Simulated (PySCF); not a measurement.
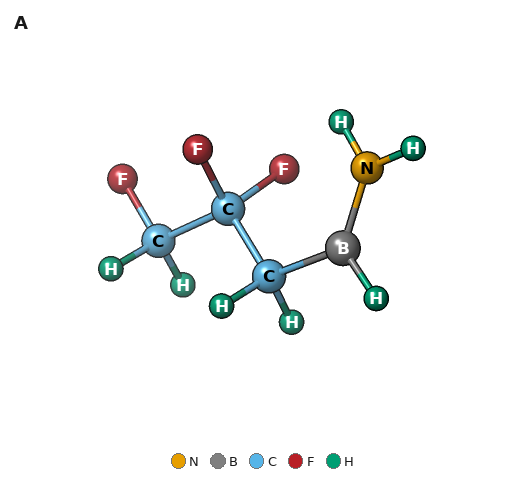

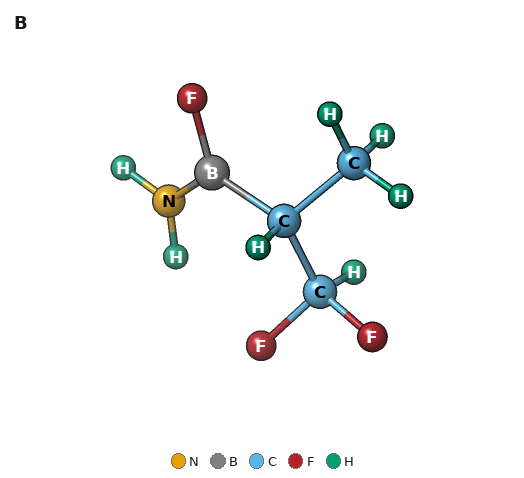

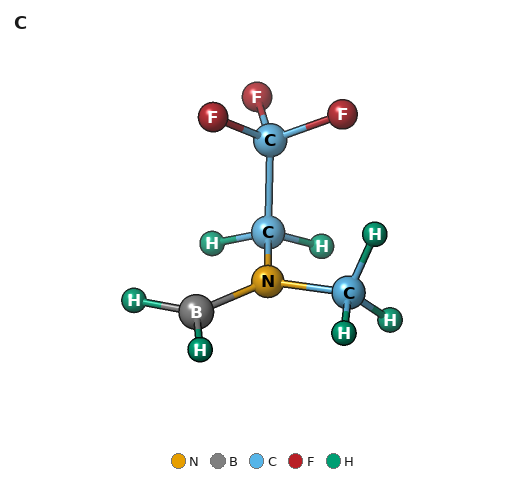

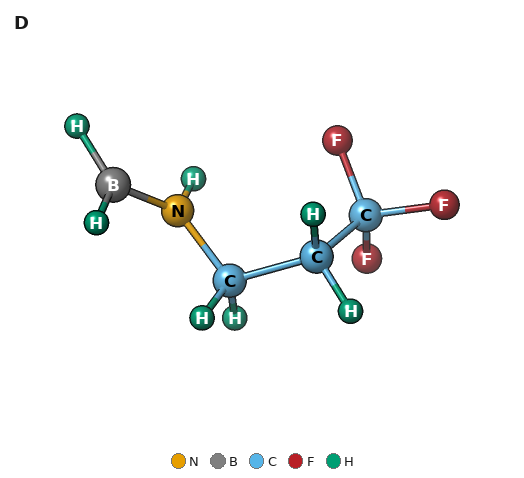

4 stationary structures of one formula. Geometries: GFN2-xTB. Electronic energies: PBE0/def2-SVPD (PySCF 2.14.0), without zero-point energy. No frequency run is at hand to confirm each as a minimum. Each is one conformer, not always the lowest.

Question: How are they related?

Answer: They are constitutional isomers of C3H7BF3N: A `NBCC(F)(F)CF`, B `C[C@@H](B(N)F)C(F)F`, C `BN(C)CC(F)(F)F`, D `BNCCC(F)(F)F`.

Question: Which structure is the most stable?

Answer: B is lowest; A lies 2.065 eV above it, D lies 2.282 eV above it, C lies 2.654 eV above it.

The geometry is semi-empirical. Around B such bond lengths and angles can be off by a tenth of an ångström or more and by several degrees, and values that hang on the shape move with them.

Timing: 4 timed runs behind this (TDDFT PBE0/def2-SVPD; inputs of 15 atoms) took 24 to 29 s of wall time each, on one thread of AMD EPYC 9R45. The hosts were shared with other jobs.
